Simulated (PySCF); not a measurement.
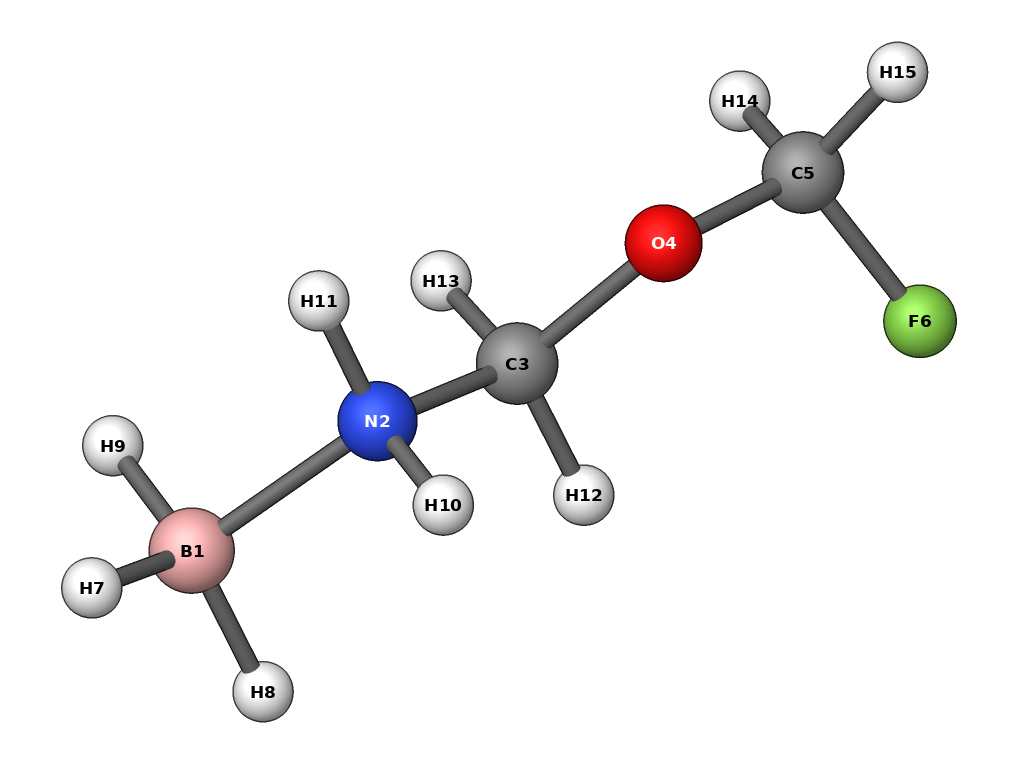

The questions are on ESP-fitted charges. The geometry was computed by an optimisation with GFN2-xTB. No frequency run is at hand to confirm it as a minimum. Level of theory: PBE0/pcSseg-1, gas phase (PySCF 2.14.0).

Which atom carries the highest charge (most positive or least negative)?

C3 (0.38 e).

And the lowest?

O4 (−0.46 e).

List the ESP-fitted charges.

```
atom  value (e)
  B1       0.00
  N2      −0.36
  C3       0.38
  O4      −0.46
  C5       0.22
  F6      −0.24
  H7      −0.14
  H8      −0.15
  H9      −0.15
 H10       0.31
 H11       0.30
 H12       0.07
 H13       0.05
 H14       0.06
 H15       0.12
```

The geometry is semi-empirical. Around B such bond lengths and angles can be off by a tenth of an ångström or more and by several degrees, and values that hang on the shape move with them.

Cost: the PBE0/pcSseg-1 NMR shielding run behind this (15 atoms in its input) took 32 s (wall time) on one thread of Arm Neoverse N1, with a peak memory of 0.7 GiB. The host was shared with other jobs, which can slow a run.
